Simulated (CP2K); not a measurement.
# CH5BOSi (SMILES B[SiH2]C=O) at GFN1-xTB

Aim: the vertical ionisation energy of CH5BOSi at GFN1-xTB, from 2 runs. 

Program for the calculation: CP2K 2026.2.

2 further runs of the same task are left out: 1 that didn't finish, 1 set aside as unsound or not needed.

**1. Starting point**

CH5BOSi: 9 atoms, total charge 0, spin state singlet. SMILES: `B[SiH2]C=O`. The coordinates come from a PBE0-D4/def2-TZVP relaxation. This is one conformer, not always the lowest.

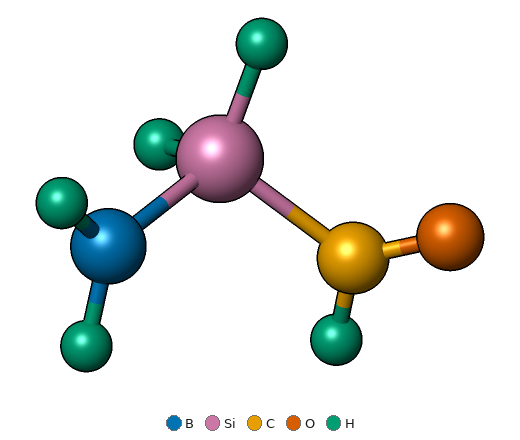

Viewed from a chosen angle; boron blue, silicon pink, carbon amber, oxygen orange, hydrogen teal.

**2. The energy at GFN1-xTB**

Input file mol.inp:

```
&GLOBAL
   PROJECT mol
   RUN_TYPE ENERGY
   PRINT_LEVEL MEDIUM
&END GLOBAL

&FORCE_EVAL
   METHOD QUICKSTEP
   &DFT
      CHARGE 0
      MULTIPLICITY 1
      &QS
         METHOD XTB
         EPS_DEFAULT 1.0E-10
         &XTB
            GFN_TYPE 1
            CHECK_ATOMIC_CHARGES F
         &END XTB
      &END QS
      &POISSON
         PERIODIC NONE
         POISSON_SOLVER ANALYTIC
      &END POISSON
      &SCF
         SCF_GUESS ATOMIC
         EPS_SCF 1.0E-07
         MAX_SCF 100
         ADDED_MOS 4
         &DIAGONALIZATION
            ALGORITHM STANDARD
         &END DIAGONALIZATION
         &MIXING
            METHOD BROYDEN_MIXING
            ALPHA 0.4
            NBUFFER 8
         &END MIXING
      &END SCF
      &PRINT
         &MOMENTS
            PERIODIC F
            REFERENCE COM
            MAX_MOMENT 1
         &END MOMENTS
         &MO ON
            ENERGIES T
            OCCUPATION_NUMBERS T
            NDIGITS 6
            &EACH
               QS_SCF 0
            &END EACH
            ADD_LAST NUMERIC
         &END MO
         &HIRSHFELD OFF
         &END HIRSHFELD
      &END PRINT
   &END DFT
   &SUBSYS
      &CELL
         ABC [angstrom] 14 13.3 14.2
         PERIODIC NONE
      &END CELL
      &COORD
         B     -0.950100     0.850000    -1.073100
         Si     0.610800    -0.206000    -0.386500
         C      0.330600    -0.553700     1.494500
         O      1.022800    -0.098400     2.365800
         H     -2.057600     0.518200    -0.767000
         H     -0.828800     1.799400    -1.786900
         H      1.958100     0.387600    -0.570700
         H      0.542000    -1.540900    -1.055900
         H     -0.539200    -1.202400     1.762900
      &END COORD
      &TOPOLOGY
         &CENTER_COORDINATES
         &END CENTER_COORDINATES
      &END TOPOLOGY
   &END SUBSYS
&END FORCE_EVAL
```

Command:

```bash
$ OMP_NUM_THREADS=1 cp2k.psmp -i mol.inp > mol.out 2>&1
```

What it wrote:

```text
CP2K| version string:                                       CP2K version 2026.2
[...]
 GLOBAL| Method name                                                        CP2K
[...]
 GLOBAL| Run type                                                         ENERGY
[...]
                             - Atoms:                                          9
[...]
                             - Spherical basis functions:                     31
[...]
 Number of electrons:                                                         22
[...]
     1 NoMix/Diag. 0.40E+00    0.0     1.42360423       -12.4638106837 -1.25E+01
[...]
    86 Broy./Diag. 0.40E+00    0.0     0.00000003       -12.6580751225 -4.95E-09
  *** SCF run converged in    86 steps ***
[...]
 TB_DIPOLE| Moment [Debye]         -1.75761050      -0.43491176      -2.57299729
 TB_DIPOLE| Derivative [a.u.]       0.00000000       0.00000000       0.00000000
[...]
 ENERGY| Total FORCE_EVAL ( QS ) energy [hartree]            -12.658075122533413
[...]
```

Run time: 1.6 s. Hardware: 1 thread of Intel Xeon at 2.70GHz, shared host; peak memory 0.19 GiB.

**3. The doublet cation**

Input file qs.inp:

```
&GLOBAL
   PROJECT qs
   RUN_TYPE ENERGY
   PRINT_LEVEL MEDIUM
&END GLOBAL

&FORCE_EVAL
   METHOD QUICKSTEP
   &DFT
      CHARGE 1
      MULTIPLICITY 2
      LSD T
      &QS
         METHOD XTB
         EPS_DEFAULT 1.0E-10
         &XTB
            GFN_TYPE 1
            CHECK_ATOMIC_CHARGES F
         &END XTB
      &END QS
      &POISSON
         PERIODIC NONE
         POISSON_SOLVER ANALYTIC
      &END POISSON
      &SCF
         SCF_GUESS ATOMIC
         EPS_SCF 1.0E-07
         MAX_SCF 100
         ADDED_MOS 4
         &DIAGONALIZATION
            ALGORITHM STANDARD
         &END DIAGONALIZATION
         &MIXING
            METHOD BROYDEN_MIXING
            ALPHA 0.4
            NBUFFER 8
         &END MIXING
      &END SCF
      &PRINT
         &MOMENTS
            PERIODIC F
            REFERENCE COM
            MAX_MOMENT 1
         &END MOMENTS
         &MO ON
            ENERGIES T
            OCCUPATION_NUMBERS T
            NDIGITS 6
            &EACH
               QS_SCF 0
            &END EACH
            ADD_LAST NUMERIC
         &END MO
         &HIRSHFELD OFF
         &END HIRSHFELD
      &END PRINT
   &END DFT
   &SUBSYS
      &CELL
         ABC [angstrom] 14 13.3 14.2
         PERIODIC NONE
      &END CELL
      &COORD
         B     -0.950100     0.850000    -1.073100
         Si     0.610800    -0.206000    -0.386500
         C      0.330600    -0.553700     1.494500
         O      1.022800    -0.098400     2.365800
         H     -2.057600     0.518200    -0.767000
         H     -0.828800     1.799400    -1.786900
         H      1.958100     0.387600    -0.570700
         H      0.542000    -1.540900    -1.055900
         H     -0.539200    -1.202400     1.762900
      &END COORD
      &TOPOLOGY
         &CENTER_COORDINATES
         &END CENTER_COORDINATES
      &END TOPOLOGY
   &END SUBSYS
&END FORCE_EVAL
```

Command:

```bash
$ OMP_NUM_THREADS=1 cp2k.psmp -i qs.inp > qs.out 2>&1
```

What it wrote:

```text
CP2K| version string:                                       CP2K version 2026.2
[...]
 GLOBAL| Method name                                                        CP2K
[...]
 GLOBAL| Run type                                                         ENERGY
[...]
                             - Atoms:                                          9
[...]
                             - Spherical basis functions:                     31
[...]
 Number of electrons:                                                         11
[...]
     1 NoMix/Diag. 0.40E+00    0.0     0.76257433       -11.8431996867 -1.18E+01
[...]
    89 Broy./Diag. 0.40E+00    0.0     0.00000004       -12.1336677812 -9.93E-08
  *** SCF run converged in    89 steps ***
[...]
 TB_DIPOLE| Moment [Debye]         -3.24425465      -0.05438527      -3.98483426
 TB_DIPOLE| Derivative [a.u.]       0.00000000       0.00000000       0.00000000
[...]
 ENERGY| Total FORCE_EVAL ( QS ) energy [hartree]            -12.133667781189535
[...]
```

Run time: 1.6 s. Hardware: 1 thread of Intel Xeon at 2.70GHz, shared host; peak memory 0.2 GiB.

**4. Summary of results**

Level: GFN1-xTB.

| quantity | value |
| --- | --- |
| singlet CH5BOSi: total energy | -12.65808 Eh |
| singlet CH5BOSi: dipole moment (from atomic charges alone) | 3.15 D |
| singlet CH5BOSi: HOMO energy | -11.31 eV |
| singlet CH5BOSi: LUMO energy | -9.46 eV |
| singlet CH5BOSi: HOMO–LUMO gap | 1.85 eV |
| singlet CH5BOSi: dispersion energy | -6.68 kJ/mol |
| doublet cation: total energy | -12.13367 Eh |
| doublet cation: HOMO energy (highest over α and β) | -17.17 eV |
| doublet cation: LUMO energy (lowest over α and β) | -17.17 eV |
| doublet cation: dispersion energy | -6.68 kJ/mol |
| vertical ionisation energy (to the doublet cation) | 14.270 eV |

In words: The vertical ionisation energy comes to 14.27 eV (1377 kJ/mol). xTB total energies overstate such differences by several eV unless an empirical shift is taken off; none is applied here. The dipole (singlet CH5BOSi) comes from point charges on the atoms alone, without atomic dipoles, so it is partial.
